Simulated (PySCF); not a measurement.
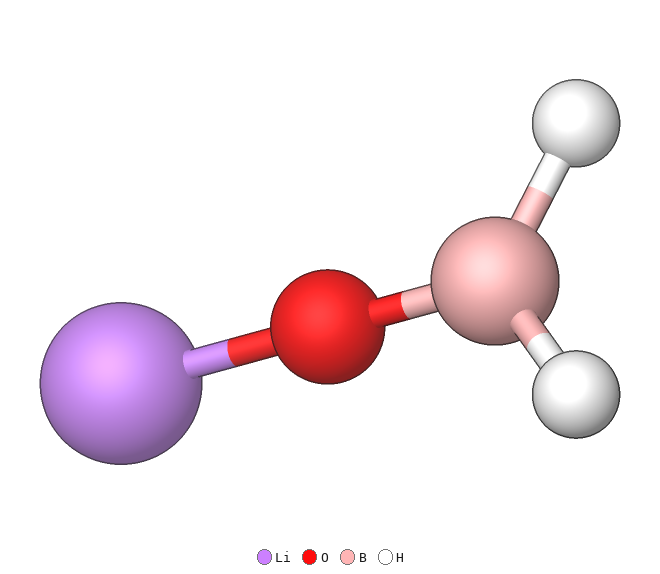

The computed structure is the end point of a PBE0-D4/def2-TZVP optimisation. No frequency run is at hand to confirm it as a minimum. Properties computed with RHF-CCSD(T), frozen core/def2-TZVPP, density fitting (PySCF 2.14.0).

Computed properties:

The species is BH2LiO (`[Li][O]B`).
- T1 diagnostic: 0.015

Run time: the CCSD(T)/def2-TZVPP run behind this (5 atoms in its input) took 20 s of wall time on 2 threads of AMD EPYC 9B14. The host was shared, so the time is rough.
